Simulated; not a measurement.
# Zr: a trial structure relaxed, part 3 of 4

Where does this trial cell of Zr go when cell and atoms are let free?

DFT PBE, scalar-relativistic, plane waves, PAW. The steps go on from the part before.

## 6. Relaxation on the finer mesh

The end of the coarse run is the new start.

Input file input.yaml:

```yaml
crystal:
  lattice:
    - [2.9985182682, 0.0, 0.0]
    - [0.0, 2.9985182682, 0.0]
    - [0.0, 0.0, 26.1151813939]
  atoms:
    - { symbol: Zr, position: [0.5, 1.0, 0.2457548755] }
    - { symbol: Zr, position: [0.0, 0.5, 0.3286236737] }
  periodic: [true, true, false]
basis:
  ecutwfc: 420
kpoints:
  mp_grid: { grid: [18, 18, 1] }
hamiltonian:
  xc: pbe
scf:
  occupations: { method: gaussian, width: 0.1 }
output:
  forces: true
  stress: true
  eigenvalues: true
  write_density: true
  write_potential: true
  elf: true
  volumetric_format: npy
relax:
  adjacent_minimum: "off"
  f_tol: 0.01
  max_steps: 80
  cell: { stress_2d_tol: 0.02 }
```

Started as:

```
dft run input.yaml --threads 1 --pin off --max-ram 2048MiB --backend cpu --events-out ev --progress --plain --runs-dir out
```

Log:

```text
Warning: crystal.periodic: the lattice vector that does not repeat stood 0.000° off the slab's normal, 26.115 Å along it as the deck builds it. The run solves the slab on a vector along the normal, 28.128 Å long, with every atom where it was (on the deck's vector they left 23.95 Å outside them, and the widest stretch free of ions among them is 2.16 Å). A fractional position that the run reports is one of the run's cell, which starts as this one, and not of the deck's: it goes into a deck with that cell's vectors. The slab on that cell runs as it stands in a deck that lists each atom with its symbol and moment, types crystal.periodic and leaves out crystal.checkpoint, crystal.saddle_side, crystal.structure_sha256, crystal.space_group, crystal.setting, crystal.reduce_to_primitive, crystal.supercell, crystal.defects and each atom's wyckoff. Where those keys changed the vectors of the plane, lay the indices of each lattice_plane and lattice_line anew on these rows. Along the normal they count this vector already. An outside_sphere can name other atoms there (type this run's as sites). In the order of the run's atom list the slab is: crystal.lattice: [[2.9985182682, 0.0, 0.0], [0.0, 2.9985182682, 0.0], [0.0, 0.0, 28.12826739377499]]; position: [0.5, 1.0, 0.228166671706845]; position: [0.0, 0.5, 0.3051047093965192];
Warning: RAYON_NUM_THREADS=1 ignored (pool sized by the plan → 1); use --threads N
crystal.periodic: the lattice vector that does not repeat stood 0.000° off the slab's normal, 26.115 Å along it as the deck builds it. The run solves the slab on a vector along the normal, 28.128 Å long, with every atom where it was (on the deck's vector they left 23.95 Å outside them, and the widest stretch free of ions among them is 2.16 Å). A fractional position that the run reports is one of the run's cell, which starts as this one, and not of the deck's: it goes into a deck with that cell's vectors. The slab on that cell runs as it stands in a deck that lists each atom with its symbol and moment, types crystal.periodic and leaves out crystal.checkpoint, crystal.saddle_side, crystal.structure_sha256, crystal.space_group, crystal.setting, crystal.reduce_to_primitive, crystal.supercell, crystal.defects and each atom's wyckoff. Where those keys changed the vectors of the plane, lay the indices of each lattice_plane and lattice_line anew on these rows. Along the normal they count this vector already. An outside_sphere can name other atoms there (type this run's as sites). In the order of the run's atom list the slab is: crystal.lattice: [[2.9985182682, 0.0, 0.0], [0.0, 2.9985182682, 0.0], [0.0, 0.0, 28.12826739377499]]; position: [0.5, 1.0, 0.228166671706845]; position: [0.0, 0.5, 0.3051047093965192];
Engine: dft, x86_64-unknown-linux-gnu
Pseudopotentials: kind: paw
Pseudopotential: Zr, paw, valence charge 12, recommended cutoff 420 eV (normal), Zr.paw
Functional definition: PBE
  parameter kappa = 0.804
  parameter beta = 0.06672455060314922
  exchange = pbe_x(kappa = kappa, mu = beta*pi^2/3)
  correlation = pbe_c(beta = beta)
Crystal: 2 atoms, lattice volume = 252.904 Å³
Basis set: ecut = 420 eV, 4855 PW (Γ), exchange–correlation on 48×48×384 points (8 copies of the dense FFT grid, shifted against one another)
Bands: 16, of which v1, the nominal top of the filled ones, is band 12 counted from 1 (11 counted from 0)
Symmetry: 16 space group operations
Space group: P4/nmm (ITA 129), of the structure as read, at distance tolerance 6.3e-5 Å
k-points: 55 of 324
Non-local potential: Zr, projectors of the file, l = 0: 3, l = 1: 2, l = 2: 2, l = 3: 2
PAW form: soft (Blöchl's): semilocal exchange-correlation on the pseudo side does not see the compensation charge
PAW one-centre angular grid: Zr, 590 points (default); XC on 64 Gauss nodes
Initial density: superposition of atomic densities (neutral atoms: chi_scale 0, normalization atom), corrected by the library's trained network
Initial wavefunctions: pseudopotential atomic-orbital guess
Functional: x = pbe(κ = 0.804, μ = 0.2195149727645171), c = pbe(β = 0.06672455060314922)
SCF iter   1: F=—  HF=-8366.068397 eV  |F-HF|=—  |Δ(HF+E_count)|=         —  Δρ=2.06e-3  dr2=1.49e-2  ethr=1.77e-3  ⟨swp⟩=9.1  Hψ=6403  notcnv=0
preconditioner: auto → LDOS  [metal: Δε(μ)=0.050 eV  Ē_g=2.946 eV  σ=0.100 eV  W_gap=0.27  n_scr=16 (ndim 8)  ℏωp=6.6 eV  f_vac=0.732  D(μ)=3.58/eV (n_scr^D=14)  β→1.0]
SCF iter   2: F=—  HF=-8366.070329 eV  |F-HF|=—  |Δ(HF+E_count)|=   1.93e-3  Δρ=7.72e-4  dr2=2.45e-3  ethr=6.20e-5  ⟨swp⟩=3.2  Hψ=2248  notcnv=0
SCF iter   3: F=—  HF=-8366.070859 eV  |F-HF|=—  |Δ(HF+E_count)|=   5.29e-4  Δρ=5.38e-4  dr2=1.34e-3  ethr=1.02e-5  ⟨swp⟩=3.2  Hψ=1832  notcnv=0
SCF iter   4: F=—  HF=-8366.070559 eV  |F-HF|=—  |Δ(HF+E_count)|=   3.00e-4  Δρ=1.46e-4  dr2=1.76e-4  ethr=5.60e-6  ⟨swp⟩=3.1  Hψ=1767  notcnv=0
SCF iter   5: F=—  HF=-8366.070603 eV  |F-HF|=—  |Δ(HF+E_count)|=   4.46e-5  Δρ=4.61e-5  dr2=8.34e-6  ethr=7.35e-7  ⟨swp⟩=3.2  Hψ=1551  notcnv=0
SCF iter   6: F=—  HF=-8366.070711 eV  |F-HF|=—  |Δ(HF+E_count)|=   1.08e-4  Δρ=1.23e-5  dr2=5.45e-7  ethr=3.48e-8  ⟨swp⟩=3.2  Hψ=1808  notcnv=0
iter 7 did not close the SCF: its close was put off until two iterations running show no level that it waits for move by more than its bar (scf_convergence_deferred on its scf_iter line)
SCF iter   7: F=-8366.070713 eV  HF=-8366.070713 eV  |F-HF|=7.05e-8  |Δ(HF+E_count)|=   1.43e-6  Δρ=3.43e-6  dr2=2.40e-8  ethr=4.17e-10  ⟨swp⟩=19.8  Hψ=9601  notcnv=0
SCF iter   8: F=-8366.070713 eV  HF=-8366.070713 eV  |F-HF|=1.16e-8  |Δ(HF+E_count)|=   6.36e-8  Δρ=9.65e-7  dr2=2.78e-9  ethr=1.00e-10  ⟨swp⟩=10.3  Hψ=7018  notcnv=0
SCF 1 converged in 8 iterations: F = -8366.070713 eV  dr2 = 2.78e-9
relax step   1: F+E_penalty+E_count = -8366.07071264 eV  Δ(F+E_penalty+E_count) = +0.000e0 eV  max|allowed force component| = 4.101e-2 eV/Å  Δτ_max = 0.0000 Å  P = +0.423 N/m  Ω = 252.904 Å³  fix = [c, alpha, beta]  reactions: c +0.000 N/m  (8 SCF iters, dr2 threshold 1.00e-7 eV, accepted)
Crystal: 2 atoms, lattice volume = 254.654 Å³
Basis set: ecut = 420 eV, 4879 PW (Γ), exchange–correlation on 48×48×384 points (8 copies of the dense FFT grid, shifted against one another)
Initial density: handed on by an earlier stage of this run
Initial wavefunctions: those handed on with the density
iter 1 solved again at ethr=1.99e-5 eV; its pass at ethr=3.10e-3 eV (dr2=4.78e-3 eV) is discarded
SCF iter   1: F=—  HF=-8366.071417 eV  |F-HF|=—  |Δ(HF+E_count)|=         —  Δρ=5.22e-4  dr2=4.70e-3  ethr=1.99e-5  ⟨swp⟩=2.8  Hψ=6802  notcnv=0
preconditioner: auto → LDOS  [metal: Δε(μ)=0.050 eV  Ē_g=2.914 eV  σ=0.100 eV  W_gap=0.27  n_scr=16 (ndim 8)  ℏωp=6.6 eV  f_vac=0.732  D(μ)=3.62/eV (n_scr^D=14)  β→1.0]
SCF iter   2: F=—  HF=-8366.070368 eV  |F-HF|=—  |Δ(HF+E_count)|=   1.05e-3  Δρ=3.26e-4  dr2=7.69e-4  ethr=1.96e-5  ⟨swp⟩=3.0  Hψ=1376  notcnv=0
SCF iter   3: F=—  HF=-8366.070657 eV  |F-HF|=—  |Δ(HF+E_count)|=   2.90e-4  Δρ=9.04e-5  dr2=1.04e-4  ethr=3.20e-6  ⟨swp⟩=2.8  Hψ=1426  notcnv=0
SCF iter   4: F=—  HF=-8366.070777 eV  |F-HF|=—  |Δ(HF+E_count)|=   1.20e-4  Δρ=2.39e-5  dr2=6.47e-6  ethr=4.33e-7  ⟨swp⟩=2.9  Hψ=1420  notcnv=0
SCF iter   5: F=—  HF=-8366.070783 eV  |F-HF|=—  |Δ(HF+E_count)|=   5.93e-6  Δρ=6.38e-6  dr2=3.57e-7  ethr=2.70e-8  ⟨swp⟩=3.0  Hψ=1501  notcnv=0
SCF iter   6: F=-8366.070783 eV  HF=-8366.070783 eV  |F-HF|=9.99e-8  |Δ(HF+E_count)|=   3.64e-7  Δρ=2.15e-6  dr2=1.82e-8  ethr=8.33e-10  ⟨swp⟩=18.0  Hψ=9204  notcnv=0
SCF 2 converged in 6 iterations: F = -8366.070783 eV  dr2 = 1.82e-8
relax step   2: F+E_penalty+E_count = -8366.07078342 eV  Δ(F+E_penalty+E_count) = -7.077e-5 eV  max|allowed force component| = 1.014e-1 eV/Å  Δτ_max = 0.0073 Å  P = -0.132 N/m  Ω = 254.654 Å³  energy of the carried Pulay correction = -3.955e-5 eV  fix = [c, alpha, beta]  reactions: c +0.000 N/m  (6 SCF iters, dr2 threshold 2.00e-7 eV, accepted)
Crystal: 2 atoms, lattice volume = 254.578 Å³
iter 1 solved again at ethr=5.70e-6 eV; its pass at ethr=3.10e-3 eV (dr2=1.37e-3 eV) is discarded
SCF iter   1: F=—  HF=-8366.071745 eV  |F-HF|=—  |Δ(HF+E_count)|=         —  Δρ=3.65e-4  dr2=1.35e-3  ethr=5.70e-6  ⟨swp⟩=2.3  Hψ=6235  notcnv=0
preconditioner: auto → LDOS  [metal: Δε(μ)=0.039 eV  Ē_g=2.937 eV  σ=0.100 eV  W_gap=0.21  n_scr=16 (ndim 8)  ℏωp=6.6 eV  f_vac=0.733  D(μ)=3.50/eV (n_scr^D=14)  β→1.0]
SCF iter   2: F=—  HF=-8366.071393 eV  |F-HF|=—  |Δ(HF+E_count)|=   3.52e-4  Δρ=2.15e-4  dr2=4.03e-4  ethr=5.64e-6  ⟨swp⟩=3.7  Hψ=1583  notcnv=0
SCF iter   3: F=—  HF=-8366.071499 eV  |F-HF|=—  |Δ(HF+E_count)|=   1.06e-4  Δρ=6.45e-5  dr2=2.41e-5  ethr=1.68e-6  ⟨swp⟩=3.2  Hψ=1585  notcnv=0
SCF iter   4: F=—  HF=-8366.071616 eV  |F-HF|=—  |Δ(HF+E_count)|=   1.17e-4  Δρ=1.98e-5  dr2=7.93e-7  ethr=1.00e-7  ⟨swp⟩=3.3  Hψ=1767  notcnv=0
SCF iter   5: F=-8366.071621 eV  HF=-8366.071620 eV  |F-HF|=8.81e-7  |Δ(HF+E_count)|=   3.90e-6  Δρ=5.65e-6  dr2=1.10e-7  ethr=8.33e-10  ⟨swp⟩=19.0  Hψ=9711  notcnv=0
the search or the solves at the SCF's close seem to have found levels that the self-consistency loop had missed (the run counts 1). By its estimate they hold under 1e-12 electrons; where the run keeps them, the occupations were computed again with them
SCF 3 converged in 5 iterations: F = -8366.071621 eV  dr2 = 1.10e-7
relax step   3: F+E_penalty+E_count = -8366.07162067 eV  Δ(F+E_penalty+E_count) = -8.373e-4 eV  max|allowed force component| = 2.296e-2 eV/Å  Δτ_max = 0.0067 Å  P = +0.082 N/m  Ω = 254.578 Å³  energy of the carried Pulay correction = -3.784e-5 eV  fix = [c, alpha, beta]  reactions: c +0.000 N/m  (5 SCF iters, dr2 threshold 2.00e-7 eV, accepted)
Crystal: 2 atoms, lattice volume = 255.181 Å³
Basis set: ecut = 420 eV, 4903 PW (Γ), exchange–correlation on 48×48×384 points (8 copies of the dense FFT grid, shifted against one another)
iter 1 solved again at ethr=5.91e-7 eV; its pass at ethr=3.10e-3 eV (dr2=1.42e-4 eV) is discarded
SCF iter   1: F=—  HF=-8366.071723 eV  |F-HF|=—  |Δ(HF+E_count)|=         —  Δρ=1.85e-4  dr2=1.39e-4  ethr=5.91e-7  ⟨swp⟩=3.6  Hψ=7324  notcnv=0
preconditioner: auto → LDOS  [metal: Δε(μ)=0.036 eV  Ē_g=2.933 eV  σ=0.100 eV  W_gap=0.20  n_scr=16 (ndim 8)  ℏωp=6.6 eV  f_vac=0.734  D(μ)=3.51/eV (n_scr^D=14)  β→1.0]
SCF iter   2: F=—  HF=-8366.071677 eV  |F-HF|=—  |Δ(HF+E_count)|=   4.68e-5  Δρ=8.65e-5  dr2=7.78e-5  ethr=5.79e-7  ⟨swp⟩=2.7  Hψ=1521  notcnv=0
SCF iter   3: F=—  HF=-8366.071687 eV  |F-HF|=—  |Δ(HF+E_count)|=   1.03e-5  Δρ=3.40e-5  dr2=5.60e-6  ethr=3.24e-7  ⟨swp⟩=3.4  Hψ=1591  notcnv=0
SCF iter   4: F=—  HF=-8366.071801 eV  |F-HF|=—  |Δ(HF+E_count)|=   1.14e-4  Δρ=1.82e-5  dr2=1.85e-6  ethr=2.33e-8  ⟨swp⟩=3.3  Hψ=1743  notcnv=0
SCF iter   5: F=—  HF=-8366.071801 eV  |F-HF|=—  |Δ(HF+E_count)|=   1.21e-7  Δρ=3.52e-6  dr2=1.30e-7  ethr=7.69e-9  ⟨swp⟩=3.0  Hψ=1633  notcnv=0
SCF iter   6: F=-8366.071801 eV  HF=-8366.071801 eV  |F-HF|=1.74e-8  |Δ(HF+E_count)|=   2.26e-7  Δρ=9.98e-7  dr2=4.72e-9  ethr=1.37e-10  ⟨swp⟩=16.6  Hψ=8627  notcnv=0
the search or the solves at the SCF's close seem to have found levels that the self-consistency loop had missed (the run counts 1). By its estimate they hold under 1e-12 electrons; where the run keeps them, the occupations were computed again with them
SCF 4 converged in 6 iterations: F = -8366.071801 eV  dr2 = 4.72e-9
relax step   4: F+E_penalty+E_count = -8366.07180114 eV  Δ(F+E_penalty+E_count) = -1.805e-4 eV  max|allowed force component| = 2.655e-4 eV/Å  Δτ_max = 0.0037 Å  P = +0.079 N/m  Ω = 255.181 Å³  energy of the carried Pulay correction = -5.142e-5 eV  fix = [c, alpha, beta]  reactions: c +0.000 N/m  (6 SCF iters, dr2 threshold 3.30e-8 eV, accepted)
Crystal: 2 atoms, lattice volume = 255.878 Å³
Basis set: ecut = 420 eV, 4919 PW (Γ), exchange–correlation on 48×48×384 points (8 copies of the dense FFT grid, shifted against one another)
iter 1 solved again at ethr=2.05e-7 eV; its pass at ethr=3.10e-3 eV (dr2=4.91e-5 eV) is discarded
SCF iter   1: F=—  HF=-8366.071763 eV  |F-HF|=—  |Δ(HF+E_count)|=         —  Δρ=1.11e-4  dr2=4.67e-5  ethr=2.05e-7  ⟨swp⟩=4.4  Hψ=7912  notcnv=0
preconditioner: auto → LDOS  [metal: Δε(μ)=0.028 eV  Ē_g=2.927 eV  σ=0.100 eV  W_gap=0.16  n_scr=16 (ndim 8)  ℏωp=6.6 eV  f_vac=0.734  D(μ)=3.51/eV (n_scr^D=14)  β→1.0]
SCF iter   2: F=—  HF=-8366.071734 eV  |F-HF|=—  |Δ(HF+E_count)|=   2.82e-5  Δρ=4.01e-5  dr2=1.60e-5  ethr=1.95e-7  ⟨swp⟩=2.9  Hψ=1518  notcnv=0
SCF iter   3: F=—  HF=-8366.071741 eV  |F-HF|=—  |Δ(HF+E_count)|=   6.91e-6  Δρ=2.28e-5  dr2=3.16e-6  ethr=6.68e-8  ⟨swp⟩=3.6  Hψ=1579  notcnv=0
SCF iter   4: F=—  HF=-8366.071855 eV  |F-HF|=—  |Δ(HF+E_count)|=   1.13e-4  Δρ=8.85e-6  dr2=7.00e-7  ethr=1.32e-8  ⟨swp⟩=3.2  Hψ=1649  notcnv=0
SCF iter   5: F=—  HF=-8366.071855 eV  |F-HF|=—  |Δ(HF+E_count)|=   1.80e-7  Δρ=3.32e-6  dr2=4.87e-8  ethr=2.91e-9  ⟨swp⟩=3.4  Hψ=1768  notcnv=0
SCF iter   6: F=-8366.071855 eV  HF=-8366.071855 eV  |F-HF|=7.39e-9  |Δ(HF+E_count)|=   1.42e-7  Δρ=8.16e-7  dr2=1.95e-9  ethr=4.45e-11  ⟨swp⟩=16.2  Hψ=8454  notcnv=0
SCF 5 converged in 6 iterations: F = -8366.071855 eV  dr2 = 1.95e-9
relax step   5: F+E_penalty+E_count = -8366.07185510 eV  Δ(F+E_penalty+E_count) = -5.396e-5 eV  max|allowed force component| = 2.417e-4 eV/Å  Δτ_max = 0.0020 Å  P = +0.009 N/m  Ω = 255.878 Å³  energy of the carried Pulay correction = -6.707e-5 eV  fix = [c, alpha, beta]  reactions: c +0.000 N/m  (6 SCF iters, dr2 threshold 1.07e-8 eV, accepted)
Initial wavefunctions: pseudopotential atomic-orbital guess (no wavefunctions were taken with the density)
iter 1 solved again at ethr=5.74e-7 eV; its pass at ethr=3.10e-3 eV (dr2=1.38e-4 eV) is discarded
SCF iter   1: F=—  HF=-8366.071779 eV  |F-HF|=—  |Δ(HF+E_count)|=         —  Δρ=9.07e-6  dr2=1.87e-8  ethr=5.74e-7  ⟨swp⟩=5.5  Hψ=9840  notcnv=0
eigensolver tolerance schedule: the retry pair's looser diagonalisation over-reported the residual by 7354.73 of it (diagonalisation noise at an unbounded share of the residual, at the tolerance the schedule requests for it); recorded, not acted on — ethr = c·dr2/N_el stays at c = 1.0e-1
preconditioner: auto → LDOS  [metal: Δε(μ)=0.030 eV  Ē_g=2.927 eV  σ=0.100 eV  W_gap=0.16  n_scr=16 (ndim 8)  ℏωp=6.6 eV  f_vac=0.734  D(μ)=3.51/eV (n_scr^D=14)  β→1.0]
SCF iter   2: F=—  HF=-8366.071922 eV  |F-HF|=—  |Δ(HF+E_count)|=   1.44e-4  Δρ=1.45e-6  dr2=4.33e-9  ethr=7.80e-11  ⟨swp⟩=6.0  Hψ=3234  notcnv=0
SCF iter   3: F=—  HF=-8366.071922 eV  |F-HF|=—  |Δ(HF+E_count)|=   7.68e-8  Δρ=3.82e-7  dr2=7.74e-10  ethr=1.81e-11  ⟨swp⟩=3.0  Hψ=1703  notcnv=0
SCF iter   4: F=—  HF=-8366.071922 eV  |F-HF|=—  |Δ(HF+E_count)|=   7.46e-8  Δρ=1.36e-7  dr2=1.10e-10  ethr=3.22e-12  ⟨swp⟩=3.2  Hψ=1759  notcnv=0
SCF iter   5: F=—  HF=-8366.071922 eV  |F-HF|=—  |Δ(HF+E_count)|=   1.91e-8  Δρ=8.30e-8  dr2=2.04e-11  ethr=1.00e-12  ⟨swp⟩=3.4  Hψ=1567  notcnv=0
SCF iter   6: F=—  HF=-8366.071922 eV  |F-HF|=—  |Δ(HF+E_count)|=   1.34e-8  Δρ=3.48e-8  dr2=4.20e-12  ethr=1.00e-12  ⟨swp⟩=1.4  Hψ=928  notcnv=0
SCF iter   7: F=-8366.071922 eV  HF=-8366.071922 eV  |F-HF|=6.11e-10  |Δ(HF+E_count)|=   9.78e-9  Δρ=8.93e-9  dr2=3.70e-13  ethr=1.00e-12  ⟨swp⟩=12.0  Hψ=5804  notcnv=0
SCF 6 converged in 7 iterations: F = -8366.071922 eV  dr2 = 3.70e-13
relax step   6: F+E_penalty+E_count = -8366.07192229 eV  Δ(F+E_penalty+E_count) = -6.719e-5 eV  max|allowed force component| = 2.736e-4 eV/Å  Δτ_max = 0.0000 Å  P = +0.010 N/m  Ω = 255.878 Å³  fix = [c, alpha, beta]  reactions: c +0.000 N/m  stress off target by 9.60e-3 N/m on what of the cell is left free  SCF on the basis re-selected at this cell (its energy is not comparable with the rows above)  (7 SCF iters)
basis re-selected at this cell: Δ(F+E_penalty+E_count) = -6.719e-5 eV, ΔP = +0.000 N/m vs the last step (what re-selecting the basis moved, of the pressure what is left beyond the Pulay correction that the steps carried, after the strain that the cell walked since its last selection, with what the two solves' SCF thresholds leave and, on support functions, any second-order correction that the steps lacked; it is no measure of the basis error at this ecutwfc). This SCF's stress stands 9.60e-3 N/m from its target on what of the cell is left free (relax.cell.stress_2d_tol is 2.00e-2 N/m) and its largest allowed force component is 2.74e-4 eV/Å (relax.f_tol is 1.00e-2 eV/Å): within both
SCF converged after 7 iterations
Free energy (F): -8366.071922 eV
Harris-Foulkes:  -8366.071922 eV  (|F-HF|=6.11e-10)
Internal energy: -8366.054381 eV  (E = F + TS)
E sigma→0 (E₀):  -8366.063152 eV
Entropy (-TS):   -0.017541 eV (-8.770 meV/atom)
Fermi energy:    -4.118783 eV
--- Per-component energies (eV) ---
  E_band       = -623.485609
  E_kinetic    = 665.637584
  E_local      = -33715.659221  (includes V_loc(G=0)·N_el)
  E_nonlocal   = 163.343628
  E_hartree    = 16402.479440
  E_xc         = -321.798997
  E_vxc        = -379.858526  (∫ρ·V_xc dr)
  E_paw        = -5908.890703  (= ΣΔE_a)
  E_vpaw       = -161.908095  (= ΣTr[D̂ρ^β])
  E_aug_tail   = 0.000050  (compensation charges beyond the density's cutoff)
  E_ewald      = 14348.833837
  E_smearing   = -0.017541  (= −TS)
  E_closure    = 0.000000  (closes the sum)
  Σ components = -8366.071922   (vs F -8366.071922, Δ=0.00e0)
--- Forces (eV/Å), atoms counted from 1 ---
  atom   1  Zr    -0.00000000     0.00000000     0.00027363
  atom   2  Zr    -0.00000000     0.00000000    -0.00027363
  max |Σ_I F_I| component: 5.42e-20 eV/Å
--- 2D stress c σ (N/m, compression-positive) ---
        0.009603       0.000000       0.000000
        0.000000       0.009603       0.000000
        0.000000       0.000000       0.000000
  P = ½ c Tr σ = 0.0096 N/m
--- Band table (eV; the first three rows and the last of 55) ---
  k-point 0: bands = ["-52.8131", "-52.6387", "-31.1806", "-30.4662", "-30.4662", "-30.4535", "-30.2023", "-30.2023", "-8.5060", "-7.1903", "-6.1302", "-4.4679", "-4.3535", "-3.4890", "-1.9754", "-1.9754"]
  k-point 1: bands = ["-52.8090", "-52.6371", "-31.1758", "-30.5333", "-30.4618", "-30.4146", "-30.2291", "-30.2019", "-8.4293", "-7.1191", "-6.0725", "-4.4674", "-4.3049", "-3.4651", "-2.0163", "-1.9651"]
  k-point 2: bands = ["-52.7970", "-52.6327", "-31.1627", "-30.6368", "-30.4491", "-30.3921", "-30.3042", "-30.2007", "-8.2083", "-6.9310", "-5.8884", "-4.4708", "-4.1805", "-3.3867", "-2.1008", "-1.9389"]
  k-point 54: bands = ["-52.5369", "-52.5369", "-31.3092", "-31.3092", "-30.8715", "-30.8715", "-30.6207", "-30.6207", "-6.6506", "-6.6506", "-5.4913", "-5.4913", "-1.9368", "-1.9368", "-0.6307", "-0.6307"]
--- Relaxed structure (5 steps of the walk, 5 accepted, 1 SCFs on fresh bases) ---
  F+E_penalty+E_count = -8366.07192229 eV   max|allowed force component| = 2.736e-4 eV/Å   (the final SCF, on the basis selected at the relaxed cell)
  cell:  # Å, volume = 255.8783 Å³
    - [3.0160967230512106, -4.5659560730186816e-35, 0.0]
    - [-4.5659560730186816e-35, 3.0160967230512106, 0.0]
    - [0.0, 0.0, 28.12826739377499]
  atoms:
    - { symbol: Zr, position: [0.5000000000000001, 1.0000000000000002, 0.22834697931707887] }
    - { symbol: Zr, position: [0.0, 0.5000000000000001, 0.3049244017862853] }
```

It took 2 min on 1 thread of Intel Xeon Platinum 8175M at 2.50GHz (Skylake/Cascade Lake), shared host; peak memory 0.65 GiB.

Step by step:

```csv
step,energy from step 1 (eV/cell),largest force component (eV/Å),area (Å²)
1,0.0000,0.0410,8.991
2,-0.0001,0.1014,9.053
3,-0.0009,0.0230,9.051
4,-0.0011,0.0003,9.072
5,-0.0011,0.0002,9.097
6,-0.0012,0.0003,9.097
```

Step 1 is the start. The plane-wave basis is chosen anew at step 6, where the geometry repeats and the energy can jump. The program itself set the box along c to 28.1 Å, to cut off the images.

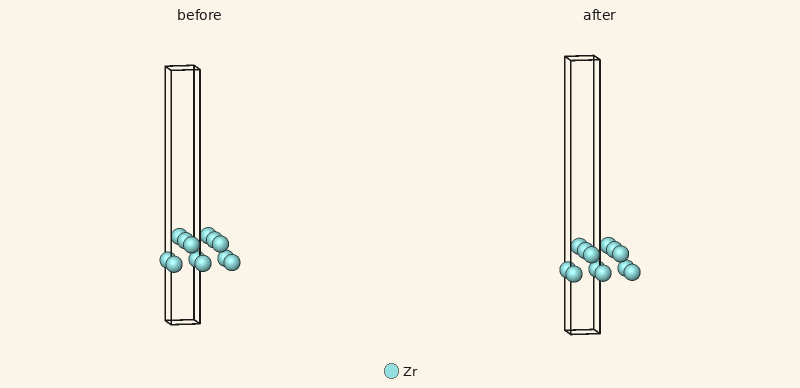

The sheet before (left) and after (right) the relaxation, at one scale.

|  | before | after |
| --- | --- | --- |
| a (Å) | 2.999 | 3.016 |
| b (Å) | 2.999 | 3.016 |
| γ (°) | 90.0 | 90.0 |
| area (Å²/atom) | 4.50 | 4.55 |
| thickness between outermost nuclei (Å) | 2.16 | 2.15 |
| shortest distance (Å) | 2.999 | 3.016 |
| layer group | p4/nmm (No. 64) | p4/nmm (No. 64) |

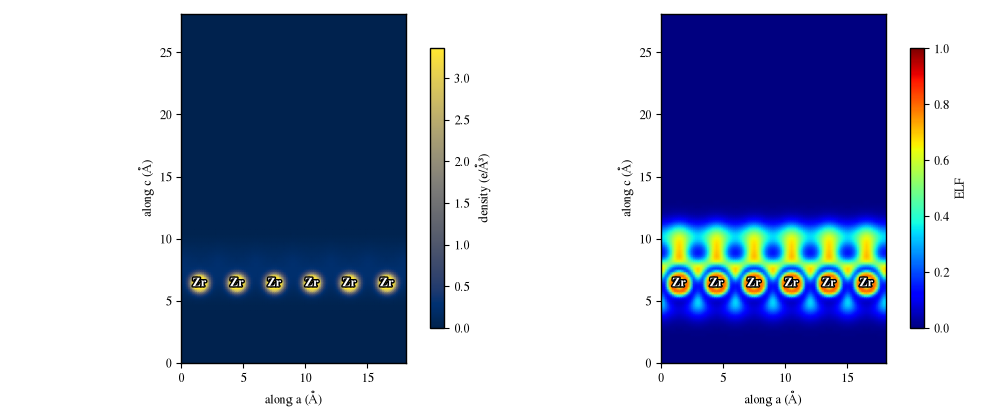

Density (left) and ELF (right) in a lattice plane of the grid's cell (edges 3.02 and 28.13 Å, at 0.000 of the third edge), which holds Zr. Only atoms in the plane are labelled; the density scale stops at 3.36 e/Å³. Both are smooth fields of the valence electrons: close to the nuclei they are not physical.

Outside the cores ELF peaks at 0.72 between the atoms, 2.1 Å from Zr.

(Continued in part 4 of 4.)
